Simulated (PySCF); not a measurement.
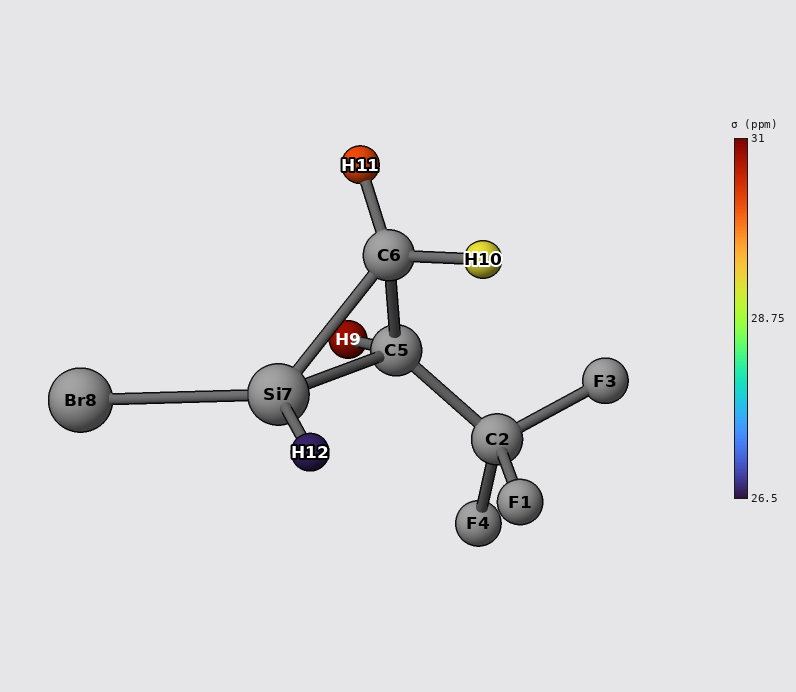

Atoms are coloured by their isotropic NMR shieldings (H only, the others grey). Geometry: a frame of a GFN2-xTB molecular-dynamics simulation, not a minimum. Method: GIAO PBE0/pcSseg-1 NMR shielding, non-relativistic, gas phase (PySCF 2.14.0).

Give the isotropic NMR shieldings of the H atoms atom by atom.

```json
{"atom": "H9", "σ (ppm)": "30.81"}
{"atom": "H10", "σ (ppm)": "29.22"}
{"atom": "H11", "σ (ppm)": "30.21"}
{"atom": "H12", "σ (ppm)": "26.61"}
```

Run time: the PBE0/pcSseg-1 NMR shielding run behind this (12 atoms in its input) needed 70 s of wall time on one thread (processor not recorded).
